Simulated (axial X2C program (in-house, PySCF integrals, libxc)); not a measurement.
## WNa⁻: relativistic diatomic calculation

- system: WNa⁻, single determinant with Ω = 3.
- method: M06, two-component X2C with atomic mean-field Coulomb and Gaunt terms, W dyall-acv3z, Na dyall-av3z (cores contracted) (axial X2C program (in-house, PySCF integrals, libxc))

**The input**
```
{"zs": [74, 11], "q": -1, "bas": ["dyall-acv3z", "dyall-av3z"], "levels": ["PBE0", "HF", "M06"], "cc": true, "r0": 2.92, "thr": -1.0, "nmax": 90, "npts": 10, "nst": 2, "ntry": 6}
```

The line is the task of a batch: nuclear charges, charge, bases, the levels to run, a first guess of the distance and further settings. This report covers M06 with spin-orbit coupling. The log is that of the reference distance 3.144 Å.

Launched within a batch (the task file carries these settings):
```bash
python <driver script> task.json out
```

**Log**
```
two-component X2C + atomic mean field  M06
basis functions 270  fitting functions 1307  grid points 5088
iter        total energy     max residual
   1     -16305.185786154     4.97e-01
   2     -16305.200823941     2.71e-02
   3     -16305.204231864     1.61e-01
   4     -16305.208741256     1.66e-02
   5     -16305.209318240     7.45e-03
   6     -16305.209738663     1.31e-02
   7     -16305.209894341     1.33e-02
   8     -16305.209901082     5.78e-03
   9     -16305.210039552     4.77e-03
  10     -16305.210049076     1.87e-03
  11     -16305.210067318     1.44e-03
  12     -16305.210067449     1.67e-03
  13     -16305.210071193     1.20e-03
  14     -16305.210074106     1.21e-03
  15     -16305.210074821     9.31e-04
  16     -16305.210089405     1.59e-03
  17     -16305.210121787     8.07e-03
  18     -16305.210163575     8.83e-03
  19     -16305.210278780     9.54e-03
  20     -16305.210440820     8.46e-03
  21     -16305.210814087     9.94e-03
  22     -16305.211699611     1.20e-02
  23     -16305.211979459     1.99e-02
  24     -16305.212359349     2.85e-02
  25     -16305.213834565     2.95e-02
  26     -16305.215432176     2.11e-02
  27     -16305.216034263     2.46e-02
  28     -16305.217227962     2.32e-02
  29     -16305.217619307     2.39e-02
  30     -16305.218715293     1.98e-02
  31     -16305.220173220     2.11e-02
  32     -16305.220888063     2.02e-02
  33     -16305.221393700     1.29e-02
  34     -16305.221873277     1.50e-02
  35     -16305.222224624     9.60e-03
  36     -16305.222444776     2.90e-02
  37     -16305.222615887     1.27e-02
  38     -16305.222826665     1.12e-02
  39     -16305.223028816     8.07e-03
  40     -16305.223172765     1.05e-02
  41     -16305.223305998     6.61e-03
  42     -16305.223436971     4.56e-03
  43     -16305.223556862     5.89e-03
  44     -16305.223631759     6.03e-03
  45     -16305.223654316     7.61e-03
  46     -16305.223782163     4.86e-03
  47     -16305.223852844     5.85e-03
  48     -16305.223930961     3.87e-03
  49     -16305.223976589     3.35e-03
  50     -16305.224026884     4.47e-03
  51     -16305.224068785     5.36e-03
  52     -16305.224113837     4.93e-03
  53     -16305.224147252     3.60e-03
  54     -16305.224179720     4.85e-03
  55     -16305.224196680     4.66e-03
  56     -16305.224240575     2.49e-03
  57     -16305.224252578     2.63e-03
  58     -16305.224262807     5.03e-03
  59     -16305.224275729     3.28e-03
  60     -16305.224299596     2.32e-03
  61     -16305.224315710     6.48e-03
  62     -16305.224317104     3.93e-03
  63     -16305.224326231     3.40e-03
  64     -16305.224334330     5.07e-03
  65     -16305.224344521     5.90e-03
  66     -16305.224365599     4.88e-03
  67     -16305.224387208     2.42e-03
  68     -16305.224399116     1.80e-03
  69     -16305.224408114     1.26e-03
  70     -16305.224415340     1.34e-03
  71     -16305.224419931     6.52e-04
  72     -16304.500085518     1.20e-01
  73     -16304.500866774     1.20e-01
  74     -16304.500292835     1.20e-01
  75     -16304.500664965     1.20e-01
  76     -16304.500662485     1.20e-01
  77     -16304.500584076     1.20e-01
  78     -16304.499852962     1.20e-01
  79     -16304.499724446     1.20e-01
  80     -16304.499757304     1.20e-01
  81     -16304.499704804     1.20e-01
  82     -16304.782187691     6.75e-02
  83     -16304.987980017     4.71e-02
  84     -16305.135189836     1.27e-02
  85     -16303.236603883     1.12e-01
  86     -16304.279406705     7.43e-02
  87     -16305.133782757     2.20e-02
  88     -16305.157419535     1.68e-02
  89     -16305.126940112     1.32e-02
  90     -16305.139719497     1.00e-02
  91     -16305.128836245     1.52e-02
  92     -16305.133469597     1.52e-02
  93     -16305.133644956     1.48e-02
  94     -16305.136188830     1.50e-02
  95     -16305.167291941     9.06e-03
  96     -16304.805441470     3.99e-02
  97     -16304.817962334     3.86e-02
  98     -16304.742499499     3.98e-02
  99     -16305.090078725     1.65e-02
 100     -16305.069068228     2.11e-02
NOT converged
one-electron -22649.10192488  Coulomb 6564.64482920  exact exchange -91.13572175  xc functional -252.46131004  nuclear repulsion 137.00707687  atomic mean-field constant -14.02201764
```

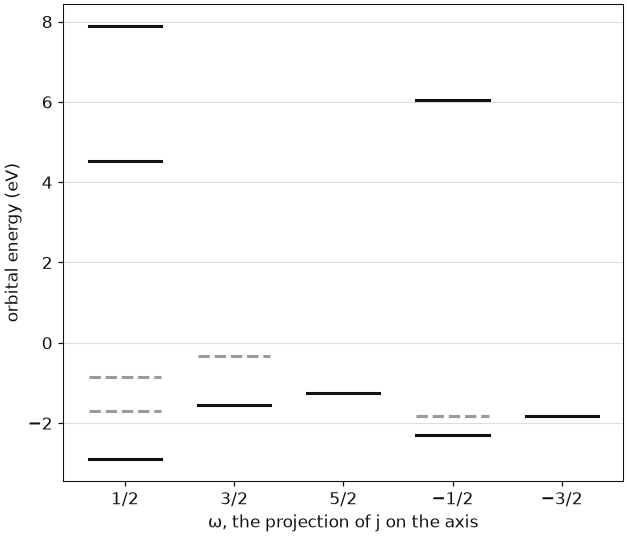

**Figure 1.** Orbital energies near the frontier at 3.14 Å, filled (solid) and empty (dashed). The highest filled spinor (1/2; 79 % Na d, 16 % W p) lies at 7.90 eV, the lowest empty one (−1/2; 96 % W d) at −1.83 eV. A filled level above zero is held only by the finite basis .

**Outcome**

- outcome: not converged
- hardware: 1 thread of Arm Neoverse V1, 24 GiB of memory available, shared host
- wall time: 31 s
- peak memory: 0.65 GiB

**Diagnosis**

The run did not meet its convergence test, so its last values are not results. Caveats: some points did not converge.
